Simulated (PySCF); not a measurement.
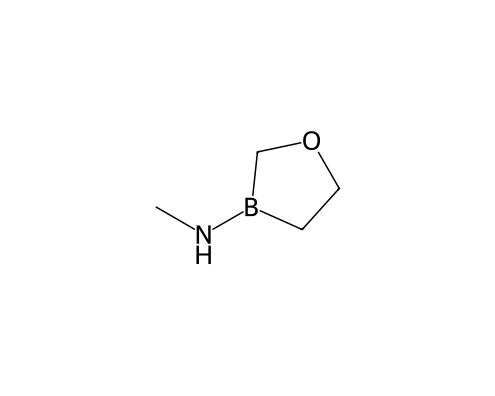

The computed structure is the end point of a GFN2-xTB optimisation. No frequency run is at hand to confirm it as a minimum. Level of theory: B3LYP/def2-SVPD, gas phase (PySCF 2.14.0). Excitations: vertical, linear response.

Computed properties:

The species is C₄H₁₀BNO (`CNB1CCOC1`).
- dipole moment: 3.46 D
- HOMO energy (Kohn–Sham orbital): −6.55 eV
- LUMO energy (Kohn–Sham orbital): −0.02 eV
- HOMO–LUMO gap: 6.52 eV
- mean static polarisability: 73.6 bohr³
- lowest vertical singlet excitation: 5.80 eV
- its oscillator strength: 0.003

The geometry is semi-empirical. Around B such bond lengths and angles can be off by a tenth of an ångström or more and by several degrees, and values that hang on the shape move with them.

Timing: the TDDFT B3LYP/def2-SVPD run behind this (17 atoms in its input) took 68 s of wall time on one thread of Arm Neoverse N1, with a peak memory of 0.88 GiB. The host was shared with other jobs, which can slow a run.
